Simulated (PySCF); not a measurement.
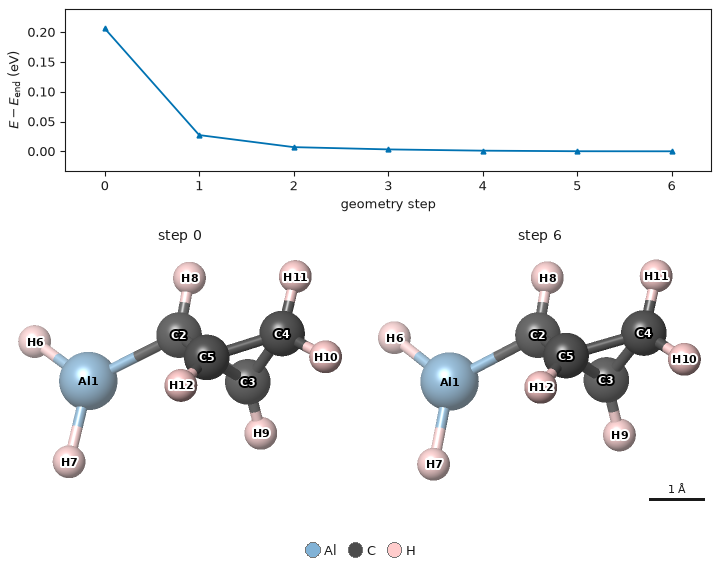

First and last geometry of a relaxation of C4H7Al, with the history of the run. The picture is a ball-and-stick view, seen at a tilt.

The start comes from GFN2-xTB. Its atoms were then displaced at random by about 0.01 Å.

Theory: PySCF 2.14.0, density-fitted response routines, PBE0-D3(BJ)/def2-SVP geometry optimisation, gas phase. 

**Read the history and describe the run.**

It converged. Over 6 geometry steps the energy falls by 0.206 eV. H7 moves most after the best rigid fit: 0.11 Å. Largest moves by element: H 0.11 Å, C 0.04 Å, Al 0.04 Å. Among the contacts that change: Al1–H6 1.511 → 1.591 Å, C3–H9 1.039 → 1.090 Å, Al1–C2 2.000 → 1.952 Å, C4–C5 1.462 → 1.494 Å. Among the angles between lasting bonds that change: H10–C4–H11 109.9° → 114.5°, H6–Al1–H7 116.4° → 120.6°, C3–C5–H12 133.8° → 129.9°.

Cost: the PBE0-D3(BJ)/def2-SVP geometry optimisation behind this (12 atoms in its input) needed 25 s (wall time) on one thread of Arm Neoverse V1, with a peak memory of 0.46 GiB. The host was shared with other jobs.
